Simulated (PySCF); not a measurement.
The calculation's input:

```
{"job": {"kind": "nmr", "xc": "PBE0", "basis": {"default": "pcSseg-1", "Al": "pcSseg-2"}}, "charge": 0, "multiplicity": 1}
Al     0.464347     0.704474    -1.692404
S      0.434045     0.650509     0.702594
C      0.982711    -1.066056     0.865904
C     -1.361203     0.467882     0.845066
H      0.465811    -1.681765     0.117657
H      0.795664    -1.417793     1.888870
H      2.062328    -1.066774     0.663582
H     -1.709103    -0.265122     0.104649
H     -1.622020     0.168083     1.868497
H     -1.790993     1.453440     0.621660
F      2.088193     0.653047    -2.048914
F     -0.409333     2.085546    -2.009299
F     -0.369827    -0.737581    -1.905643
```

Run with:

```sh
OMP_NUM_THREADS=1 python probes_run.py task.json out
```

Geometry: PBE0-D3(BJ)/def2-SVP.

All numbers below come from PBE0/pcSseg-1 Al:pcSseg-2, SCF density, gas phase, non-relativistic (PySCF).

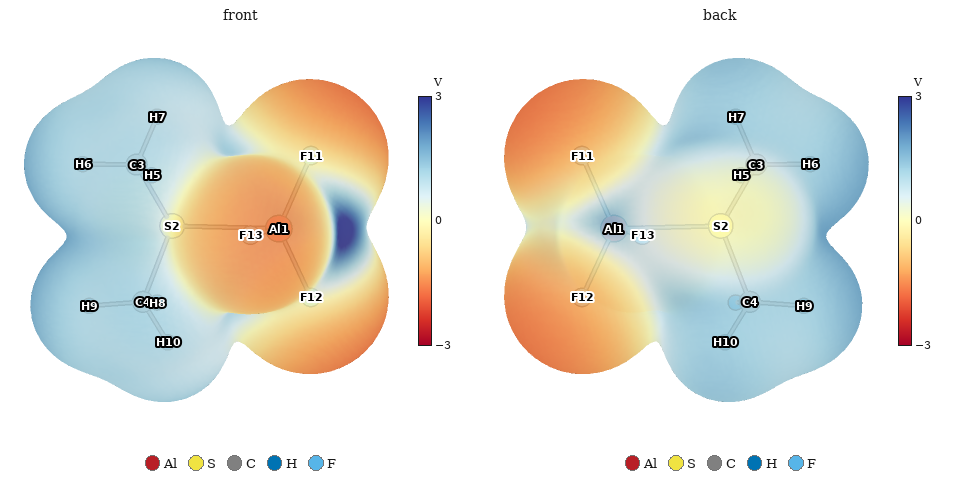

C$_{2}$H$_{6}$AlF$_{3}$S (Al(SMe2)F3). The molecular electrostatic potential painted on the density surface at 0.002 e/bohr³, seen from the front and from behind; red is negative and blue positive.

Q: Which sites attract a positive test charge, and which a negative one?

A: A positive charge is drawn to the negative regions and a negative charge to the positive ones. The most negative region (about −1.6 V) lies over F11 and F12, the most positive (about +2.8 V) over Al1.

Q: How polar is the molecule by this calculation?

A: Its dipole moment is 5.68 D.

The PBE0/pcSseg-1 Al:pcSseg-2 NMR shielding run behind this (13 atoms in its input) took 43 s of wall time on one thread of Intel Xeon at 2.7 GHz, with a peak memory of 1.1 GiB. The host was shared, so the time is rough.
